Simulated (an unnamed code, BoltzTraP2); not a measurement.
# CdGeS2 (invented, alpha-NaFeO2 type): deformation potentials from strained cells

What does a small strain do to the gap and valleys of CdGeS2 (invented, alpha-NaFeO2 type)? The cell was relaxed beforehand at this level; its volume lies 6.9 % over that of the starting entry.

Method: DFT PBE, scalar-relativistic, plane waves, PAW, in the unnamed code.

**1. Set-up**

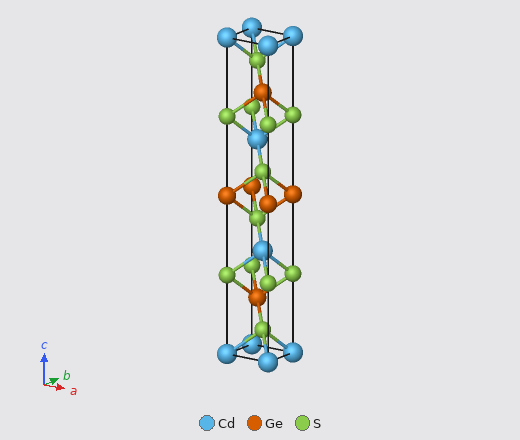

Start, viewed slightly off an axis; cadmium blue, germanium orange, sulfur green. This picture shows the conventional cell, with its axes. Bonds to atoms that aren't drawn are left out. Some periodic images of atoms are drawn too.

**2. Tight relaxation**

The runs that follow take small differences, which need a base closer to rest than an ordinary relaxation gives.

input.yaml reads:

```yaml
crystal:
  lattice:
    - [1.9489213106, 1.1252100749, 6.253880907]
    - [-1.9489213106, 1.1252100749, 6.253880907]
    - [0.0, -2.250420655, 6.2538808161]
  atoms:
    - { symbol: Cd, position: [1.0, 0.0, 0.0] }
    - { symbol: Ge, position: [0.5, 0.5, 0.5] }
    - { symbol: S, position: [0.2492990163, 0.2492990163, 0.2492990163] }
    - { symbol: S, position: [0.7507009837, 0.7507009837, 0.7507009837] }
kpoints:
  mp_grid: { grid: [12, 12, 12] }
hamiltonian:
  xc: pbe
scf:
  occupations: { method: fixed }
output:
  forces: true
  stress: true
  eigenvalues: true
relax:
  adjacent_minimum: "off"
  f_tol: 0.001
  max_steps: 60
  cell: { stress_tol: 0.01 }
```

Run with:

```console
> dft run input.yaml --threads 2 --pin off --max-ram 5120MiB --backend cpu --events-out ev --progress --plain --runs-dir out
```

Numbers of over 12 decimals in the logs are rounded to 6 here.

The program printed:

```text
[...]
cell:  # Å, volume = 82.2906 Å³
    - [1.948949, 1.125226, 6.254015]
    - [-1.948949, 1.125226, 6.254015]
    - [0, -2.250452, 6.254015]
  atoms:
    - { symbol: Cd, position: [1.000000, 0.0, -5.551115123125783e-17] }
    - { symbol: Ge, position: [0.5, 0.5, 0.500000] }
    - { symbol: S, position: [0.249288, 0.249288, 0.249288] }
    - { symbol: S, position: [0.750712, 0.750712, 0.750712] }
[key lines of the parts left out:]
SCF converged after 6 iterations
Free energy (F): -14354.983250 eV
Fermi energy:    9.050488 eV
P = ⅓ Tr σ = 0.0000 GPa (0.000 kbar)
```

Elapsed: 12 s, on 2 threads of AMD EPYC 9R45, shared host; peak memory 0.69 GiB.

Little changed from the start: no atom moved by 0.005 Å and no cell edge by 0.1 %.

This step gave:

* free energy: -14354.9832 eV
* pressure: 5.29e-6 GPa
* energy per atom: -3588.7458 eV
* volume per atom: 20.57 Å³
* VBM k: 0, 0.1667, -0.1667
* CBM k: 0.25, -0.5, -0.25
* gap on the ground-state mesh: 0.5695 eV
* direct gap on the ground-state mesh: 1.362 eV

**3. Curvature at the band edges**

Central differences along 13 directions give the curvature at each extremum. Two step lengths are used, which the caption names.

input.yaml reads:

```yaml
crystal:
  lattice:
    - [1.9489488479, 1.1252259735, 6.2540148065]
    - [-1.9489488479, 1.1252259735, 6.2540148065]
    - [0.0, -2.2504524523, 6.2540147156]
  atoms:
    - { symbol: Cd, position: [1.0, 0.0, 0.0] }
    - { symbol: Ge, position: [0.5, 0.5, 0.5] }
    - { symbol: S, position: [0.2492881102, 0.2492881102, 0.2492881102] }
    - { symbol: S, position: [0.7507118898, 0.7507118898, 0.7507118898] }
kpoints:
  mp_grid: { grid: [12, 12, 12] }
hamiltonian:
  xc: pbe
scf:
  occupations: { method: gaussian, width: 0.01 }
  n_extra_bands: 10
output:
  eigenvalues: true
  eigenstates:
    kpoints:
      - [0.0, 0.0, -0.5]
      - [0.002481479, -0.002481479, -0.5]
      - [0.001432682, 0.001432682, -0.502865365]
      - [0.007962859, 0.007962859, -0.492037141]
      - [0.00276773, -0.000741611, -0.502026119]
      - [0.000741611, -0.00276773, -0.497973881]
      - [0.007385262, 0.003875921, -0.494369409]
      - [-0.003875921, -0.007385262, -0.505630591]
      [... 257 more points cut here ...]
checkpoint:
  read: start.run
  write: ck
  compress: false
  write_wavefunctions: false
  write_every: 100000
```

The program printed:

```text
Warning: checkpoint.read: basis.xc_grid differs: saved 2, current 1 (points along each axis for each point of the dense box; where the key is left out runs that use forces, runs that use the stress, dielectric runs by a finite field, finite-displacement phonons, runs of phonons.displacement_patterns under a GGA or a meta-GGA, phonons by method: dfpt, dielectric runs by the response, runs on support functions, runs on [...]
[...]
--- Band table (eV; the first three rows and the last of 189) ---
  k-point 0: bands = [... 19 lower, 7.1768, 7.3502, 7.6550, 7.6550, 10.3886, 11.4561, 11.4561, 12.6622, ... 6 higher]
  k-point 1: bands = [... 19 lower, 7.1269, 7.3296, 7.5545, 7.9372, 10.6797, 11.0515, 11.6302, 13.4045, ... 6 higher]
  k-point 2: bands = [... 19 lower, 6.9368, 7.2698, 7.3193, 8.6704, 10.3557, 11.7295, 12.0509, 13.8079, ... 6 higher]
  k-point 188: bands = [... 19 lower, 7.2921, 7.4368, 7.4368, 8.7725, 10.1347, 12.0408, 12.0408, 13.7484, ... 6 higher]
[key lines of the parts left out:]
SCF converged after 6 iterations
Free energy (F): -14354.983241 eV
Fermi energy:    9.335222 eV
```

The job ended after 6.3 s (2 threads; peak memory 0.67 GiB).

This step gave:

- gap: 0.5269 eV
- least direct gap at the extrema: 1.541 eV

Principal masses from central differences at 0.008 and 0.03 1/Å; none where several bands meet, where no mass tensor could be fitted or where the gap at the point is too small for a parabola. Band extrema:

```csv
band,point,k1,k2,k3,valleys in the zone,degeneracy,E - E_VBM (eV),direct gap there (eV),m1 (m_e),m2 (m_e),m3 (m_e),DOS mass of one valley (m_e),conductivity mass (m_e),non-parabolicity (1/eV)
conduction,L,0,0,-0.5,3,1,0.539,2.025,0.161,0.196,0.645,0.273,0.233,-
conduction,"(0.26,0.5,0.74)",0.2559,-0.5,-0.2559,6,1,0.5269,1.814,0.16,0.193,0.349,0.221,0.21,-
conduction,"(0,0.19,0.19)",-0.0019,0.1888,0.1888,6,1,0.8838,1.541,0.168,0.212,0.291,0.218,0.213,-
valence,Γ-S_0 0.60,0,0.205,-0.205,6,1,0,2.529,0.142,0.62,1.52,0.512,0.323,-
valence,"(0.38,0.38,0.51)",0.3842,0.3842,-0.4941,6,1,-0.0145,1.79,0.182,1.13,1.31,0.645,0.419,-
```

The refined gap is 0.527 eV, 43 meV under the value on the ground-state mesh, which misses an extremum.

**4. Strained cell: uniform, +0.5 %**

Uniform scaling of the cell gives the volume potentials and the stiffness against it.

The cell differs from the one that the last finished run ended in (a 6.647 → 6.680 Å, b 6.647 → 6.680 Å, c 6.647 → 6.680 Å).

input.yaml reads:

```yaml
crystal:
  lattice:
    - [1.9586935921, 1.1308521034, 6.2852848806]
    - [-1.9586935921, 1.1308521034, 6.2852848806]
    - [0.0, -2.2617047146, 6.2852847892]
  atoms:
    - { symbol: Cd, position: [1.0, 0.0, 0.0] }
    - { symbol: Ge, position: [0.5, 0.5, 0.5] }
    - { symbol: S, position: [0.2492881102, 0.2492881102, 0.2492881102] }
    - { symbol: S, position: [0.7507118898, 0.7507118898, 0.7507118898] }
kpoints:
  mp_grid: { grid: [9, 9, 9] }
hamiltonian:
  xc: pbe
scf:
  occupations: { method: gaussian, width: 0.01 }
  n_extra_bands: 7
output:
  forces: true
  stress: true
  eigenvalues: true
  eigenstates:
    kpoints:
      - [0.0, 0.0, 0.5]
      - [0.0, 0.5, 0.0]
      - [0.5, 0.0, 0.0]
      - [-0.255949658, 0.5, 0.255949658]
      - [-0.255949658, 0.255949658, 0.5]
      - [0.5, -0.255949658, 0.255949658]
      - [0.00191196, -0.188831093, -0.188831093]
      - [-0.188831093, 0.00191196, -0.188831093]
      - [-0.188831093, -0.188831093, 0.00191196]
      - [0.0, -0.205034927, 0.205034927]
      - [-0.205034927, 0.0, 0.205034927]
      - [-0.205034927, 0.205034927, 0.0]
  write_potential: true
  volumetric_format: npy
relax:
  adjacent_minimum: "off"
  f_tol: 0.002
  max_steps: 30
```

The program printed:

```text
[...]
--- Relaxed structure (3 steps of the walk, 3 accepted, 0 SCFs on fresh bases) ---
  F+E_penalty+E_count = -14354.97911474 eV   max|allowed force component| = 9.329e-7 eV/Å
  atoms:
    - { symbol: Cd, position: [1.0, 5.551115123125783e-17, -5.551115123125783e-17] }
    - { symbol: Ge, position: [0.500000, 0.500000, 0.5] }
    - { symbol: S, position: [0.249390, 0.249390, 0.249390] }
    - { symbol: S, position: [0.750610, 0.750610, 0.750610] }
[key lines of the parts left out:]
SCF converged after 6 iterations
Free energy (F): -14354.979115 eV
Fermi energy:    9.155316 eV
P = ⅓ Tr σ = -0.9867 GPa (-9.867 kbar)
```

It took 5.2 s on 2 threads; peak memory 0.55 GiB; 10 s of CPU time.

Hardly anything moved in the relaxation; the energy changed by under 0.2 meV an atom.

From the run's Fermi level; bands 1 to 23 are filled. Levels at the listed points:

```csv
k1,k2,k3,band 21 (eV),band 22 (eV),band 23 (eV),band 24 (eV),band 25 (eV),band 26 (eV)
0,0,0.5,-3.012,-2.724,-1.767,0.249,3.673,3.693
0,0.5,0,-3.012,-2.724,-1.767,0.249,3.673,3.693
0.5,0,0,-3.012,-2.724,-1.767,0.249,3.673,3.693
-0.2559,0.5,0.2559,-2.778,-2.681,-1.583,0.2406,3.518,3.666
-0.2559,0.2559,0.5,-2.778,-2.681,-1.583,0.2406,3.518,3.666
0.5,-0.2559,0.2559,-2.778,-2.681,-1.583,0.2406,3.518,3.666
0.0019,-0.1888,-0.1888,-2.011,-1.887,-0.9633,0.573,2.766,3
-0.1888,0.0019,-0.1888,-2.011,-1.887,-0.9633,0.573,2.766,3
-0.1888,-0.1888,0.0019,-2.011,-1.887,-0.9633,0.573,2.766,3
0,-0.205,0.205,-3.414,-1.499,-0.3203,2.2,2.608,2.937
-0.205,0,0.205,-3.414,-1.499,-0.3203,2.2,2.608,2.937
-0.205,0.205,0,-3.414,-1.499,-0.3203,2.2,2.608,2.937
```

The pressure is -0.99 GPa.

**5. Strained cell: uniform, -0.5 %**

The same strain reversed: the difference of the two runs gives the linear term.

The cell differs from the one that the last finished run ended in (a 6.680 → 6.613 Å, b 6.680 → 6.613 Å, c 6.680 → 6.613 Å).

Edit input.yaml of step 4 so:

```diff
@@ -2,5 +2,5 @@
   lattice:
-    - [1.9586935921, 1.1308521034, 6.2852848806]
-    - [-1.9586935921, 1.1308521034, 6.2852848806]
-    - [0.0, -2.2617047146, 6.2852847892]
+    - [1.9392041036, 1.1195998437, 6.2227447325]
+    - [-1.9392041036, 1.1195998437, 6.2227447325]
+    - [0.0, -2.23920019, 6.2227446421]
   atoms:
```

The program printed:

```text
[...]
Crystal: 4 atoms, lattice volume = 81.062 Å³
Basis set: ecut = 420 eV, 1593 PW (Γ), FFT grids on a1−a2, a2, −a2+a3, exchange–correlation on 54×90×54 points (8 copies of the dense FFT grid, shifted against one another)
Bands: 30, of which v1, the nominal top of the filled ones, is band 23 counted from 1 (22 counted from 0)
Symmetry: 12 space group operations
[...]
--- Relaxed structure (3 steps of the walk, 3 accepted, 0 SCFs on fresh bases) ---
  F+E_penalty+E_count = -14354.97896934 eV   max|allowed force component| = 3.359e-7 eV/Å
  atoms:
    - { symbol: Cd, position: [1.0, 1.1102230246251565e-16, 0.0] }
    - { symbol: Ge, position: [0.5, 0.5, 0.5] }
    - { symbol: S, position: [0.249179, 0.249179, 0.249179] }
    - { symbol: S, position: [0.750821, 0.750821, 0.750821] }
[key lines of the parts left out:]
SCF converged after 6 iterations
Free energy (F): -14354.978969 eV
Fermi energy:    9.638532 eV
P = ⅓ Tr σ = 1.0598 GPa (10.598 kbar)
```

Run time: 5 s. Hardware: 2 threads; peak memory 0.54 GiB; 9.7 s of CPU time.

Hardly anything moved in the relaxation; the energy changed by under 0.2 meV an atom.

From the run's Fermi level; bands 1 to 23 are filled. Levels at the listed points:

```csv
k1,k2,k3,band 21 (eV),band 22 (eV),band 23 (eV),band 24 (eV),band 25 (eV),band 26 (eV)
0,0,0.5,-3.152,-2.857,-1.815,0.2172,3.749,3.778
0,0.5,0,-3.152,-2.857,-1.815,0.2172,3.749,3.778
0.5,0,0,-3.152,-2.857,-1.815,0.2172,3.749,3.778
-0.2559,0.5,0.2559,-2.904,-2.813,-1.6,0.201,3.585,3.741
-0.2559,0.2559,0.5,-2.904,-2.813,-1.6,0.201,3.585,3.741
0.5,-0.2559,0.2559,-2.904,-2.813,-1.6,0.201,3.585,3.741
0.0019,-0.1888,-0.1888,-2.113,-1.981,-0.9607,0.5839,2.802,3.035
-0.1888,0.0019,-0.1888,-2.113,-1.981,-0.9607,0.5839,2.802,3.035
-0.1888,-0.1888,0.0019,-2.113,-1.981,-0.9607,0.5839,2.802,3.035
0,-0.205,0.205,-3.568,-1.568,-0.2895,2.247,2.629,2.982
-0.205,0,0.205,-3.568,-1.568,-0.2895,2.247,2.629,2.982
-0.205,0.205,0,-3.568,-1.568,-0.2895,2.247,2.629,2.982
```

The pressure is 1.06 GPa.

**6. Strained cell: along x, +0.5 %**

A stretch along x gives the potentials and stresses for that axis.

Edit input.yaml of step 5 so:

```diff
@@ -2,5 +2,5 @@
   lattice:
-    - [1.9392041036, 1.1195998437, 6.2227447325]
-    - [-1.9392041036, 1.1195998437, 6.2227447325]
-    - [0.0, -2.23920019, 6.2227446421]
+    - [1.9586935921, 1.1252259735, 6.2540148065]
+    - [-1.9586935921, 1.1252259735, 6.2540148065]
+    - [0.0, -2.2504524523, 6.2540147156]
   atoms:
```

The program printed:

```text
[...]
Crystal: 4 atoms, lattice volume = 82.702 Å³
Basis set: ecut = 420 eV, 1647 PW (Γ), FFT grids on a1−a2, a2, −a2+a3, exchange–correlation on 54×90×54 points (8 copies of the dense FFT grid, shifted against one another)
Bands: 30, of which v1, the nominal top of the filled ones, is band 23 counted from 1 (22 counted from 0)
Symmetry: 4 space group operations
[...]
--- Relaxed structure (3 steps of the walk, 3 accepted, 0 SCFs on fresh bases) ---
  F+E_penalty+E_count = -14354.98224112 eV   max|allowed force component| = 2.605e-4 eV/Å
  atoms:
    - { symbol: Cd, position: [1.0, 0.0, 0.0] }
    - { symbol: Ge, position: [0.500000, 0.500000, 0.500000] }
    - { symbol: S, position: [0.249042, 0.249042, 0.249872] }
    - { symbol: S, position: [0.750958, 0.750958, 0.750128] }
[key lines of the parts left out:]
SCF converged after 6 iterations
Free energy (F): -14354.982241 eV
Fermi energy:    9.312134 eV
P = ⅓ Tr σ = -0.3435 GPa (-3.435 kbar)
```

Wall time 11 s (2 threads); peak memory 0.72 GiB; 22 s of CPU time.

Hardly anything moved in the relaxation; the energy changed by under 0.2 meV an atom.

From the run's Fermi level; bands 1 to 23 are filled. Levels at the listed points:

```csv
k1,k2,k3,band 21 (eV),band 22 (eV),band 23 (eV),band 24 (eV),band 25 (eV),band 26 (eV)
0,0,0.5,-3.085,-2.791,-1.798,0.219,3.691,3.713
0,0.5,0,-3.051,-2.762,-1.77,0.2512,3.71,3.744
0.5,0,0,-3.051,-2.762,-1.77,0.2512,3.71,3.744
-0.2559,0.5,0.2559,-2.812,-2.711,-1.591,0.231,3.52,3.698
-0.2559,0.2559,0.5,-2.807,-2.72,-1.577,0.2413,3.559,3.708
0.5,-0.2559,0.2559,-2.812,-2.711,-1.591,0.231,3.52,3.698
0.0019,-0.1888,-0.1888,-2.044,-1.899,-0.9634,0.5787,2.76,3.015
-0.1888,0.0019,-0.1888,-2.044,-1.899,-0.9634,0.5787,2.76,3.015
-0.1888,-0.1888,0.0019,-2.057,-1.914,-0.973,0.565,2.78,2.999
0,-0.205,0.205,-3.457,-1.517,-0.3184,2.215,2.599,2.954
-0.205,0,0.205,-3.457,-1.517,-0.3184,2.215,2.599,2.954
-0.205,0.205,0,-3.478,-1.512,-0.2919,2.24,2.629,2.957
```

**7. Strained cell: along x, -0.5 %**

The opposite sign, so that central differences cancel the even orders.

Edit input.yaml of step 6 so:

```diff
@@ -2,4 +2,4 @@
   lattice:
-    - [1.9586935921, 1.1252259735, 6.2540148065]
-    - [-1.9586935921, 1.1252259735, 6.2540148065]
+    - [1.9392041036, 1.1252259735, 6.2540148065]
+    - [-1.9392041036, 1.1252259735, 6.2540148065]
     - [0.0, -2.2504524523, 6.2540147156]
```

The program printed:

```text
[...]
Crystal: 4 atoms, lattice volume = 81.879 Å³
Basis set: ecut = 420 eV, 1623 PW (Γ), FFT grids on a1−a2, a2, −a2+a3, exchange–correlation on 54×90×54 points (8 copies of the dense FFT grid, shifted against one another)
Bands: 30, of which v1, the nominal top of the filled ones, is band 23 counted from 1 (22 counted from 0)
Symmetry: 4 space group operations
[...]
--- Relaxed structure (3 steps of the walk, 3 accepted, 0 SCFs on fresh bases) ---
  F+E_penalty+E_count = -14354.98221223 eV   max|allowed force component| = 1.362e-4 eV/Å
  atoms:
    - { symbol: Cd, position: [1.000000, -5.551115123125783e-17, 0.0] }
    - { symbol: Ge, position: [0.500000, 0.500000, 0.500000] }
    - { symbol: S, position: [0.249522, 0.249522, 0.248718] }
    - { symbol: S, position: [0.750478, 0.750478, 0.751282] }
[key lines of the parts left out:]
SCF converged after 6 iterations
Free energy (F): -14354.982212 eV
Fermi energy:    9.474689 eV
P = ⅓ Tr σ = 0.3572 GPa (3.572 kbar)
```

Run time: 11 s. Hardware: 2 threads; peak memory 0.71 GiB.

Hardly anything moved in the relaxation; the energy changed by under 0.2 meV an atom.

From the run's Fermi level; bands 1 to 23 are filled. Levels at the listed points:

```csv
k1,k2,k3,band 21 (eV),band 22 (eV),band 23 (eV),band 24 (eV),band 25 (eV),band 26 (eV)
0,0,0.5,-3.074,-2.785,-1.78,0.2512,3.734,3.76
0,0.5,0,-3.109,-2.816,-1.809,0.2185,3.713,3.73
0.5,0,0,-3.109,-2.816,-1.809,0.2185,3.713,3.73
-0.2559,0.5,0.2559,-2.869,-2.778,-1.59,0.2142,3.582,3.715
-0.2559,0.2559,0.5,-2.871,-2.77,-1.604,0.2042,3.546,3.701
0.5,-0.2559,0.2559,-2.869,-2.778,-1.59,0.2142,3.582,3.715
0.0019,-0.1888,-0.1888,-2.079,-1.962,-0.9582,0.5806,2.806,3.027
-0.1888,0.0019,-0.1888,-2.079,-1.962,-0.9582,0.5806,2.806,3.027
-0.1888,-0.1888,0.0019,-2.062,-1.95,-0.9485,0.5947,2.791,3.039
0,-0.205,0.205,-3.521,-1.546,-0.2893,2.235,2.642,2.963
-0.205,0,0.205,-3.521,-1.546,-0.2893,2.235,2.642,2.963
-0.205,0.205,0,-3.499,-1.552,-0.3161,2.21,2.612,2.962
```

**8. Strained cell: along z, +0.5 %**

A stretch along z gives the potentials and stresses for that axis.

The cell differs from the one that the last finished run ended in (a 6.644 → 6.676 Å, b 6.644 → 6.676 Å, c 6.647 → 6.676 Å).

Edit input.yaml of step 7 so:

```diff
@@ -2,5 +2,5 @@
   lattice:
-    - [1.9392041036, 1.1252259735, 6.2540148065]
-    - [-1.9392041036, 1.1252259735, 6.2540148065]
-    - [0.0, -2.2504524523, 6.2540147156]
+    - [1.9489488479, 1.1252259735, 6.2852848806]
+    - [-1.9489488479, 1.1252259735, 6.2852848806]
+    - [0.0, -2.2504524523, 6.2852847892]
   atoms:
```

The program printed:

```text
[...]
Crystal: 4 atoms, lattice volume = 82.702 Å³
Basis set: ecut = 420 eV, 1641 PW (Γ), FFT grids on a1−a2, a2, −a2+a3, exchange–correlation on 54×90×54 points (8 copies of the dense FFT grid, shifted against one another)
Bands: 30, of which v1, the nominal top of the filled ones, is band 23 counted from 1 (22 counted from 0)
Symmetry: 12 space group operations
[...]
--- Relaxed structure (3 steps of the walk, 3 accepted, 0 SCFs on fresh bases) ---
  F+E_penalty+E_count = -14354.98234474 eV   max|allowed force component| = 5.188e-6 eV/Å
  atoms:
    - { symbol: Cd, position: [1.0, 0.0, -5.551115123125783e-17] }
    - { symbol: Ge, position: [0.5, 0.5, 0.500000] }
    - { symbol: S, position: [0.249325, 0.249325, 0.249325] }
    - { symbol: S, position: [0.750675, 0.750675, 0.750675] }
[key lines of the parts left out:]
SCF converged after 6 iterations
Free energy (F): -14354.982345 eV
Fermi energy:    9.314812 eV
P = ⅓ Tr σ = -0.3173 GPa (-3.173 kbar)
```

Wall time 5.1 s (2 threads); peak memory 0.53 GiB; 9.8 s of CPU time.

From the run's Fermi level; bands 1 to 23 are filled. Levels at the listed points:

```csv
k1,k2,k3,band 21 (eV),band 22 (eV),band 23 (eV),band 24 (eV),band 25 (eV),band 26 (eV)
0,0,0.5,-3.046,-2.757,-1.786,0.2392,3.691,3.7
0,0.5,0,-3.046,-2.757,-1.786,0.2392,3.691,3.7
0.5,0,0,-3.046,-2.757,-1.786,0.2392,3.691,3.7
-0.2559,0.5,0.2559,-2.836,-2.741,-1.59,0.2185,3.556,3.676
-0.2559,0.2559,0.5,-2.836,-2.741,-1.59,0.2185,3.556,3.676
0.5,-0.2559,0.2559,-2.836,-2.741,-1.59,0.2185,3.556,3.676
0.0019,-0.1888,-0.1888,-2.034,-1.938,-0.9513,0.5847,2.801,3.022
-0.1888,0.0019,-0.1888,-2.034,-1.938,-0.9513,0.5847,2.801,3.022
-0.1888,-0.1888,0.0019,-2.034,-1.938,-0.9513,0.5847,2.801,3.022
0,-0.205,0.205,-3.462,-1.53,-0.3086,2.205,2.631,2.946
-0.205,0,0.205,-3.462,-1.53,-0.3086,2.205,2.631,2.946
-0.205,0.205,0,-3.462,-1.53,-0.3086,2.205,2.631,2.946
```

[end of part 1 of 2]

[Launcher and loader lines and one remark on files are left out of these logs.]

[Logs are printed without paths, hosts, clocks, repeated set-up lines and the standing remarks that a program may print on its own settings, such as how far it seeks lower states.]

[Hosts, paths, dates, database ids (printed as entryN), source tags and the programs' standing remarks are cut or masked in the printed files.]
